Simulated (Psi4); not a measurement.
**HfH4O4 (SMILES O[Hf](O)(O)O) at BLYP/def2-SVP (core potential)**

Aim: the vertical singlet–triplet gap of HfH4O4 at BLYP/def2-SVP (core potential), from 2 runs. 

The results are computed with Psi4 1.11.

10 further runs of the same task are left out: 8 that didn't finish, 2 set aside as unsound or not needed.

## Step 1: The structure to begin with

HfH4O4 has 9 atoms, charge 0, and is taken as a singlet. As SMILES, `O[Hf](O)(O)O`. The shape is that of a PBE0-D4/def2-TZVP optimisation. This is one conformer, not always the lowest.

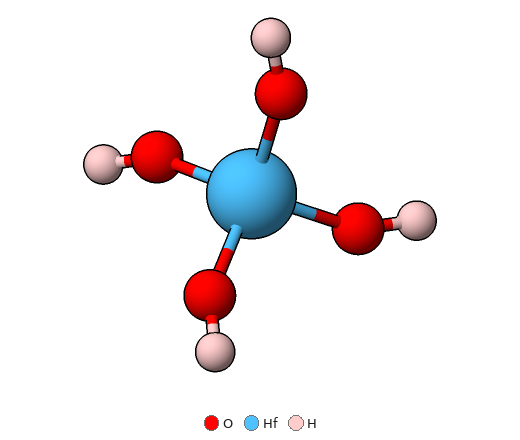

Viewed from a chosen angle; oxygen red, hafnium blue, hydrogen pink.

## Step 2: Energy and forces at BLYP/def2-SVP (core potential)

h4hfo4.in

```
memory 2.2 GB

molecule geom {
  0 1
  O     -0.465480     0.093230     1.875660
  Hf    -0.000030    -0.000030    -0.000040
  O      1.882280     0.386640    -0.225910
  O     -0.373310    -1.778130    -0.665360
  O     -1.043620     1.298150    -0.984570
  H     -0.650000    -0.255480     2.740830
  H      2.637200     0.928630    -0.427210
  H     -0.213580    -2.562040    -1.179310
  H     -1.773460     1.889040    -1.134080
  units angstrom
  symmetry c1
}

set basis def2-SVP
set reference rks
set puream true
set e_convergence 1e-09
set d_convergence 1e-08
set scf_type pk
set dft_radial_points 99
set dft_spherical_points 590

e_tot, wfn = gradient('blyp', return_wfn=True)
oeprop(wfn, 'MULLIKEN_CHARGES', 'QUADRUPOLE', 'LOWDIN_CHARGES')
print_variables()
```

Command:

```bash
$ psi4 -i h4hfo4.in -o h4hfo4.out -n 1
```

h4hfo4.out:

```text
[...]
    !!!  WARNING: ECP capability is in beta. Please check occupations closely.  !!!
[...]
  Running in c1 symmetry.
[...]
  Nuclear repulsion =  209.799067165446104
[...]
  Multiplicity = 1
[...]
  Nalpha       = 24
  Nbeta        = 24
[...]
    Number of basis functions: 108
[...]
   @RKS iter   1:  -350.28559279155957   -1.62568e-01   1.50176e-02 DIIS/ADIIS
[...]
   @RKS iter  14:  -351.27760719254240   -3.41061e-13   1.18211e-09 DIIS
[...]
    Orbital Energies [Eh]
    ---------------------
    Doubly Occupied:
       1A    -18.754798     2A    -18.754664     3A    -18.754663
       4A    -18.754658     5A     -2.327903     6A     -1.220326
       7A     -1.220323     8A     -1.220245     9A     -0.842895
      10A     -0.830160    11A     -0.829850    12A     -0.829844
      13A     -0.432423    14A     -0.415277    15A     -0.415273
      16A     -0.415097    17A     -0.282237    18A     -0.280586
      19A     -0.258603    20A     -0.258598    21A     -0.257714
      22A     -0.240190    23A     -0.235604    24A     -0.235601
[...]
  @RKS Final Energy:  -351.27760719254240
   => Energetics <=
    Nuclear Repulsion Energy =            209.7990671654461039
    One-Electron Energy =                -916.0152665741862847
    Two-Electron Energy =                 396.8169085377959391
    DFT Exchange-Correlation Energy =     -41.8783163215981702
    Empirical Dispersion Energy =           0.0000000000000000
    VV10 Nonlocal Energy =                  0.0000000000000000
    Total Energy =                       -351.2776071925424048
[...]
  -Total Gradient:
     Atom            X                  Y                   Z
    ------   -----------------  -----------------  -----------------
       1        0.000124686989    -0.005386084660     0.001294339301
       2        0.000003187866     0.000004109532     0.000003052332
       3       -0.000286965262     0.005329123392    -0.001480892726
       4        0.004347931587    -0.000705522480    -0.003357644289
       5       -0.004190256478     0.000763556600     0.003551117947
       6        0.003573139979     0.005253812248    -0.016138267950
       7       -0.014445341035    -0.008935668942     0.003476297721
       8       -0.001933036886     0.014754670137     0.008899201850
       9        0.012806594803    -0.011077598051     0.003752717763
[...]
 Multipole Moments:
 ------------------------------------------------------------------------------------
     Multipole            Electronic (a.u.)      Nuclear  (a.u.)        Total (a.u.)
 ------------------------------------------------------------------------------------
 L = 1.  Multiply by 2.5417464519 to convert [e a0] to [Debye]
 Dipole X            :         -0.0001248            0.0003332            0.0002085
 Dipole Y            :         -0.0003377            0.0005033            0.0001657
 Dipole Z            :         -0.0000917            0.0004079            0.0003162
 Magnitude           :                                                    0.0004134
 L = 2.  Multiply by 1.3450342976 to convert [e a0^2] to [Debye ang]
 Quadrupole XX       :       -210.7189654          180.2435054          -30.4754599
 Quadrupole XY       :          0.5913847           -0.8599116           -0.2685270
[...]
  Mulliken Charges: (a.u.)
   Center  Symbol    Alpha    Beta     Spin     Total
       1     O     4.19469  4.19469  0.00000 -0.38938
       2    HF     5.56439  5.56439  0.00000  0.87123
       3     O     4.19469  4.19469  0.00000 -0.38939
       4     O     4.19469  4.19469  0.00000 -0.38939
       5     O     4.19470  4.19470  0.00000 -0.38939
       6     H     0.41421  0.41421  0.00000  0.17158
       7     H     0.41421  0.41421  0.00000  0.17158
       8     H     0.41421  0.41421  0.00000  0.17157
       9     H     0.41421  0.41421  0.00000  0.17159
   Total alpha = 24.00000, Total beta = 24.00000, Total charge =  0.00000
[...]
```

Run time: 22 s. Hardware: 1 thread of Intel Xeon 6975P-C (Granite Rapids), shared host; peak memory 1 GiB.

## Step 3: The triplet: the energy at UBLYP/def2-SVP (core potential)

job.in

```
memory 2.2 GB

molecule geom {
  0 3
  O
  Hf 1 R2
  O 2 R3 1 A3
  O 2 R4 1 A4 3 D4
  O 2 R5 1 A5 4 D5
  H 1 R6 2 A6 3 D6
  H 3 R7 2 A7 1 D7
  H 4 R8 2 A8 1 D8
  H 5 R9 2 A9 1 D9

  R2 = 1.934836
  R3 = 1.934844
  A3 = 109.72882
  R4 = 1.934846
  A4 = 109.34389
  D4 = 119.92069
  R5 = 1.934852
  A5 = 109.34144
  D5 = 120.15769
  R6 = 0.950876
  A6 = 155.65261
  D6 = -99.00518
  R7 = 0.950883
  A7 = 155.64124
  D7 = -99.07291
  R8 = 0.95088
  A8 = 155.65326
  D8 = -141.01142
  R9 = 0.950879
  A9 = 155.63379
  D9 = -20.81999
  symmetry c1
}

set globals {
  basis def2-SVP
  reference uks
  puream true
  e_convergence 1e-09
  d_convergence 1e-08
  scf_type pk
  dft_radial_points 99
  dft_spherical_points 590
  maxiter 100
}

result, w = energy("blyp", return_wfn=True)
```

Command:

```bash
$ psi4 -n 1 job.in job.out
```

job.out:

```text
[...]
    !!!  WARNING: ECP capability is in beta. Please check occupations closely.  !!!
[...]
  Running in c1 symmetry.
[...]
  Nuclear repulsion =  209.799067473132112
[...]
  Multiplicity = 3
[...]
  Nalpha       = 25
  Nbeta        = 23
[...]
    Number of basis functions: 108
[...]
   @UKS iter   1:  -350.19645335094066   -6.80810e-02   1.32153e-02 DIIS/ADIIS
[...]
   @UKS iter  39:  -351.05298700928103   -1.06297e-11   4.67869e-09 DIIS
[...]
   @S^2 Observed:                2.003499861E+00
[...]
    Orbital Energies [Eh]
    ---------------------
    Alpha Occupied:
       1A    -18.821340     2A    -18.821234     3A    -18.821167
       4A    -18.821132     5A     -2.374443     6A     -1.267300
       7A     -1.266805     8A     -1.266556     9A     -0.904347
      10A     -0.891190    11A     -0.890854    12A     -0.890793
      13A     -0.486153    14A     -0.469658    15A     -0.469593
      16A     -0.469532    17A     -0.347703    18A     -0.339574
      19A     -0.323382    20A     -0.320467    21A     -0.311790
      22A     -0.309753    23A     -0.297700    24A     -0.297056
      25A     -0.047936
    Alpha Virtual:
[...]
  @UKS Final Energy:  -351.05298700928103
   => Energetics <=
    Nuclear Repulsion Energy =            209.7990674731321121
    One-Electron Energy =                -913.3595577352622286
    Two-Electron Energy =                 394.1879028006644035
    DFT Exchange-Correlation Energy =     -41.6803995478153340
    Empirical Dispersion Energy =           0.0000000000000000
    VV10 Nonlocal Energy =                  0.0000000000000000
    Total Energy =                       -351.0529870092810256
[...]
 Multipole Moments:
 ------------------------------------------------------------------------------------
     Multipole            Electronic (a.u.)      Nuclear  (a.u.)        Total (a.u.)
 ------------------------------------------------------------------------------------
 L = 1.  Multiply by 2.5417464519 to convert [e a0] to [Debye]
 Dipole X            :          0.0004671           -0.0003780            0.0000891
 Dipole Y            :          0.0136125           -0.0005161            0.0130963
 Dipole Z            :          0.0094465           -0.0003335            0.0091130
 Magnitude           :                                                    0.0159552
[...]
```

Run time: 55 s. Hardware: 1 thread of Intel Xeon 6975P-C (Granite Rapids), shared host; peak memory 1 GiB.

## Step 4: What came out

At BLYP/def2-SVP (core potential):

```
                                        quantity          value
                           singlet: total energy  -351.27761 Eh
                          singlet: dipole moment         0.00 D
                            singlet: HOMO energy       -6.41 eV
                            singlet: LUMO energy       -0.50 eV
                          singlet: HOMO–LUMO gap        5.91 eV
               singlet: largest force on an atom     0.892 eV/Å
                           triplet: total energy  -351.05299 Eh
                          triplet: dipole moment         0.04 D
     triplet: HOMO energy (highest over α and β)       -1.30 eV
                                   triplet: ⟨S²⟩          2.003
vertical energy of the triplet above the singlet       6.112 eV
```

In words: At this shape the triplet lies 6.11 eV (590 kJ/mol) above the singlet. The largest force (singlet) is 0.89 eV/Å: the shape isn't a stationary point for this species at this level. Mulliken charges (singlet) run from -0.39 on O3 to +0.87 on Hf2; they depend strongly on the basis.
